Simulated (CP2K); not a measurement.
**ZrO2 (zirconia): Pade/SZV-MOLOPT-SR-GTH (core potential)**

Aim: the energy change on altering one bond length of ZrO2 (zirconia) at Pade/SZV-MOLOPT-SR-GTH (core potential), from 2 runs. 

The results are computed with CP2K 2026.2.

7 further runs of the same task are left out: 2 that didn't finish, 5 set aside as unsound or not needed.

### 1 The structure to begin with

ZrO2: 3 atoms, total charge 0, spin state singlet. SMILES: `[O]=[Zr]=[O]`. Geometry: relaxed at PBE0-D4/def2-TZVP.

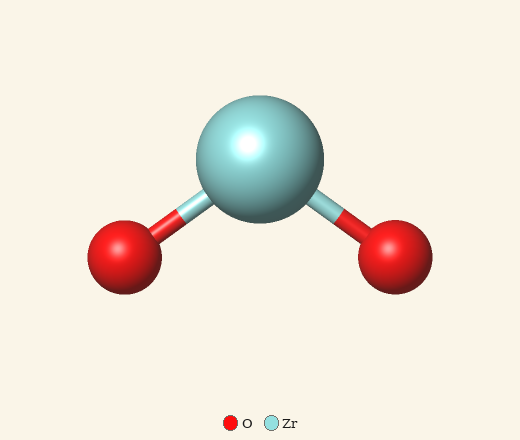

Viewed from a chosen angle; oxygen red, zirconium light teal.

### 2 A single-point energy at Pade/SZV-MOLOPT-SR-GTH (core potential)

qs.inp

```
&GLOBAL
  PROJECT qs
  RUN_TYPE ENERGY
  PRINT_LEVEL MEDIUM
&END GLOBAL
&FORCE_EVAL
  METHOD Quickstep
  &DFT
    BASIS_SET_FILE_NAME BASIS_MOLOPT
    POTENTIAL_FILE_NAME GTH_POTENTIALS
    &QS
      METHOD GPW
      EPS_DEFAULT 1.0E-10
    &END QS
    &MGRID
      CUTOFF 400
      REL_CUTOFF 50
      NGRIDS 4
    &END MGRID
    &POISSON
      PERIODIC NONE
      POISSON_SOLVER MULTIPOLE
    &END POISSON
    &SCF
      SCF_GUESS ATOMIC
      EPS_SCF 1.0E-06
      MAX_SCF 40
      &OT
        MINIMIZER DIIS
        PRECONDITIONER FULL_ALL
      &END OT
      &OUTER_SCF
        EPS_SCF 1.0E-06
        MAX_SCF 5
      &END OUTER_SCF
    &END SCF
    &XC
      &XC_FUNCTIONAL PADE
      &END XC_FUNCTIONAL
    &END XC
    &PRINT
      &MOMENTS
        PERIODIC F
        REFERENCE COM
        MAX_MOMENT 1
      &END MOMENTS
      &MO_CUBES
        NLUMO 1
        NHOMO -1
        WRITE_CUBE F
      &END MO_CUBES
      &HIRSHFELD OFF
      &END HIRSHFELD
    &END PRINT
  &END DFT
  &SUBSYS
    &CELL
      ABC 8.7 9 8.1
      PERIODIC NONE
    &END CELL
    &COORD
      O      5.178750     5.511650     4.614250
      Zr     4.872750     3.777450     4.577650
      O      3.521250     3.488350     3.485750
    &END COORD
    &KIND O
      BASIS_SET SZV-MOLOPT-SR-GTH-q6
      POTENTIAL GTH-PADE-q6
    &END KIND
    &KIND Zr
      BASIS_SET SZV-MOLOPT-SR-GTH-q12
      POTENTIAL GTH-PADE-q12
    &END KIND
  &END SUBSYS
&END FORCE_EVAL
```

Run with:

```sh
$ OMP_NUM_THREADS=1 cp2k.psmp qs.inp > qs.out
```

Output:

```text
CP2K| version string:                                       CP2K version 2026.2
[...]
 GLOBAL| Method name                                                        CP2K
[...]
 GLOBAL| Run type                                                         ENERGY
[...]
 DFT| Spin restricted Kohn-Sham (RKS) calculation                            RKS
 DFT| Multiplicity                                                             1
[...]
 DFT| Charge                                                                   0
[...]
 FUNCTIONAL| PADE:
 QS| Method:                                                                 GPW
[...]
 QS| Density cutoff [a.u.]:                                                200.0
[...]
 QS| Relative density cutoff [a.u.]:                                        25.0
[...]
                             - Atoms:                                          3
[...]
                             - Spherical basis functions:                     18
[...]
 Number of electrons:                                                         24
[...]
     1 OT DIIS     0.15E+00    0.2     0.56585955       -76.2589087745 -7.63E+01
[...]
    38 OT DIIS     0.15E+00    0.2     0.00000089       -79.0458926633 -6.36E-11
  *** SCF run converged in    38 steps ***
[...]
  Overlap energy of the core charge distribution:               0.00000001607600
  Self energy of the core charge distribution:               -168.45292784239138
  Core Hamiltonian energy:                                     43.78424519998471
  Hartree energy:                                              58.50698258946294
  Exchange-correlation energy:                                -12.88419262647186
  Total energy:                                               -79.04589266333959
[...]
                     Mulliken Population Analysis
 #  Atom  Element  Kind  Atomic population                           Net charge
       1     O        1          6.517827                             -0.517827
       2     Zr       2         10.964198                              1.035802
       3     O        1          6.517976                             -0.517976
 # Total charge                             24.000000                  0.000000
[...]
  Dipole moment [Debye]
    X=  0.3435927E+01 Y= -0.4758030E+01 Z=  0.3476026E+01  Total=      6.8210852
[...]
 HOMO - LUMO gap [eV] :    1.346937
 ENERGY| Total FORCE_EVAL ( QS ) energy [hartree]            -79.045892663339586
[...]
```

Run time: 18 s. Hardware: 1 thread of Arm Neoverse V2, shared host; peak memory 0.54 GiB.

### 3 The distorted shape, same level

molecule.inp

```
&GLOBAL
  PROJECT_NAME molecule
  RUN_TYPE ENERGY
  PRINT_LEVEL MEDIUM
&END GLOBAL
&FORCE_EVAL
  METHOD QS
  &DFT
    BASIS_SET_FILE_NAME BASIS_MOLOPT
    POTENTIAL_FILE_NAME GTH_POTENTIALS
    &QS
      METHOD GPW
      EPS_DEFAULT 1.0E-10
    &END QS
    &MGRID
      CUTOFF 400
      REL_CUTOFF 50
      NGRIDS 4
    &END MGRID
    &POISSON
      PERIODIC NONE
      POISSON_SOLVER MULTIPOLE
    &END POISSON
    &SCF
      SCF_GUESS ATOMIC
      EPS_SCF 1.0E-06
      MAX_SCF 150
      ADDED_MOS 5
      &DIAGONALIZATION
        ALGORITHM STANDARD
      &END DIAGONALIZATION
      &MIXING
        METHOD BROYDEN_MIXING
        ALPHA 0.2
        NBUFFER 4
      &END MIXING
    &END SCF
    &XC
      &XC_FUNCTIONAL PADE
      &END XC_FUNCTIONAL
    &END XC
    &PRINT
      &MOMENTS
        PERIODIC F
        REFERENCE COM
        MAX_MOMENT 1
      &END MOMENTS
      &MO ON
        ENERGIES T
        OCCUPATION_NUMBERS T
        NDIGITS 6
        &EACH
          QS_SCF 0
        &END EACH
        ADD_LAST NUMERIC
      &END MO
      &HIRSHFELD OFF
      &END HIRSHFELD
    &END PRINT
  &END DFT
  &SUBSYS
    &CELL
      ABC 8.7 9.3 8.1
      PERIODIC NONE
    &END CELL
    &COORD
      O      5.201702     5.791727     4.616996
      Zr     4.849798     3.797373     4.574904
      O      3.498298     3.508273     3.483004
    &END COORD
    &KIND O
      BASIS_SET SZV-MOLOPT-SR-GTH-q6
      POTENTIAL GTH-PADE-q6
    &END KIND
    &KIND Zr
      BASIS_SET SZV-MOLOPT-SR-GTH-q12
      POTENTIAL GTH-PADE-q12
    &END KIND
  &END SUBSYS
&END FORCE_EVAL
```

Run with:

```sh
$ OMP_NUM_THREADS=1 cp2k.psmp -i molecule.inp > molecule.out 2>&1
```

Output:

```text
CP2K| version string:                                       CP2K version 2026.2
[...]
 GLOBAL| Method name                                                        CP2K
[...]
 GLOBAL| Run type                                                         ENERGY
[...]
 DFT| Spin restricted Kohn-Sham (RKS) calculation                            RKS
 DFT| Multiplicity                                                             1
[...]
 DFT| Charge                                                                   0
[...]
 FUNCTIONAL| PADE:
 QS| Method:                                                                 GPW
[...]
 QS| Density cutoff [a.u.]:                                                200.0
[...]
 QS| Relative density cutoff [a.u.]:                                        25.0
[...]
                             - Atoms:                                          3
[...]
                             - Spherical basis functions:                     18
[...]
 Number of electrons:                                                         24
[...]
     1 NoMix/Diag. 0.20E+00    0.2     1.99248845       -78.8378739903 -7.88E+01
[...]
    26 Broy./Diag. 0.20E+00    0.3     0.00000086       -79.0223638498  4.96E-06
  *** SCF run converged in    26 steps ***
[...]
  Overlap energy of the core charge distribution:               0.00000000805018
  Self energy of the core charge distribution:               -168.45292784239138
  Core Hamiltonian energy:                                     43.47306838559097
  Hartree energy:                                              58.74454725118380
  Exchange-correlation energy:                                -12.78705165220318
  Total energy:                                               -79.02236384976962
[...]
                     Mulliken Population Analysis
 #  Atom  Element  Kind  Atomic population                           Net charge
       1     O        1          6.543372                             -0.543372
       2     Zr       2         10.955368                              1.044632
       3     O        1          6.501260                             -0.501260
 # Total charge                             24.000000                 -0.000000
[...]
  Dipole moment [Debye]
    X=  0.3233344E+01 Y= -0.5394253E+01 Z=  0.3388322E+01  Total=      7.1437528
 ENERGY| Total FORCE_EVAL ( QS ) energy [hartree]            -79.022363849769619
[...]
```

It took 8.4 s on 1 thread of Arm Neoverse V2, shared host; peak memory 0.8 GiB.

### 4 What came out

At Pade/SZV-MOLOPT-SR-GTH (core potential):

| quantity | value |
| --- | --- |
| first shape: total energy | -79.04589 Eh |
| first shape: dipole moment | 6.82 D |
| first shape: HOMO energy | -3.92 eV |
| first shape: LUMO energy | -2.57 eV |
| first shape: HOMO–LUMO gap | 1.35 eV |
| distorted shape: total energy | -79.02236 Eh |
| distorted shape: dipole moment | 7.14 D |
| distorted shape: HOMO energy | -3.43 eV |
| distorted shape: LUMO energy | -2.87 eV |
| distorted shape: HOMO–LUMO gap | 0.56 eV |
| energy change with the O1–Zr2 bond stretched from 1.761 to 2.026 Å | 0.640 eV |

With the O1–Zr2 bond stretched from 1.761 to 2.026 Å the energy rises by 0.64 eV (61.8 kJ/mol). The first shape isn't relaxed at this level, so the change isn't measured from a minimum. The minimal basis adds a large error of its own.
